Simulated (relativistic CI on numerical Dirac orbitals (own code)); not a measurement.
## Pm³⁺: relativistic CI calculation

Pm³⁺. Computed at this level: Dirac-Coulomb-Breit CI, KLI orbitals optimised for each configuration, model QED (radiative potential, 1s self-energy scaled to tabulated hydrogen-like ionisation energies), valence Slater integrals scaled by 0.8, one configuration in a parametric crystal field (relativistic CI on numerical Dirac orbitals, in-house).

The input:
```
atom Pm  Z=61  charge=3  electrons=58
nucleus A=145  rms_radius_fm=4.9620
hamiltonian dirac-coulomb  breit=on  qed=on  c_scale=1
orbitals kli  potential=per-configuration
slater_scale 0.8
correlation none
mixing on
configurations
  [Xe] 4f4
end
crystal_field D4h B20=-290 B40=710 B44=-1250 B60=140 B64=530
```

Hardware: 1 CPU thread, shared host.

The program writes its results to a structured record and prints no log; tables and figures of this report are taken from that record.

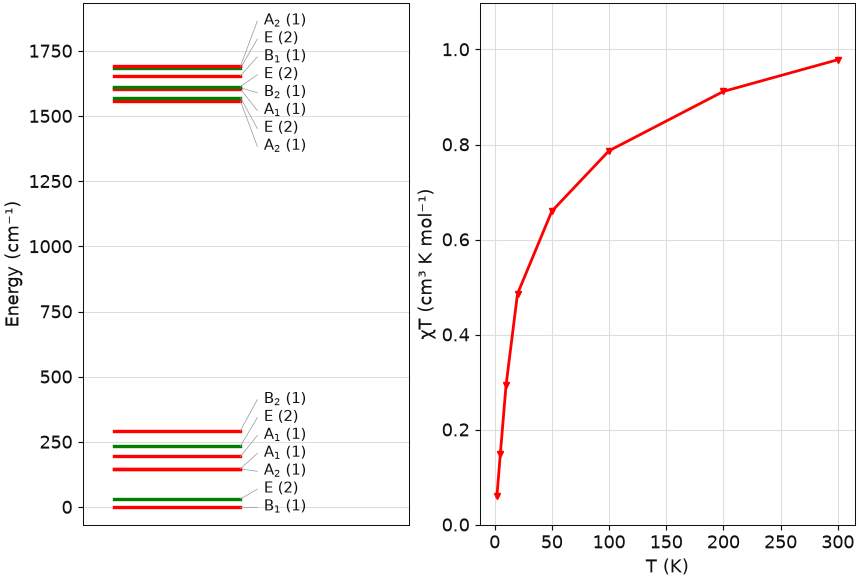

Fig. 1: Pm³⁺ (4f⁴) in a field of D4h symmetry with B20 = −290, B40 = 710, B44 = −1,250, B60 = 140, B64 = 530 cm⁻¹ (Wybourne parameters). Labels give the double-group representation and, in brackets, the degeneracy; the lowest 15 of 756 levels are drawn. One open-shell configuration in a parametric field without covalency; powder susceptibility by Van Vleck's formula. The ground level is B₁, a singlet, with total spin S = 1.98 and J = 4.00 (from expectation values). The next level lies at 31 cm⁻¹ (E). The field lowers the ground state by 165 cm⁻¹ against the free ion. χT is 0.0598 cm³ K mol⁻¹ at 2 K, 0.660 at 50 K and 0.978 at 300 K, an effective moment of 2.80 μB at room temperature.

Summary:

- outcome: converged
- levels computed: 756
- CPU time: 1.4 s
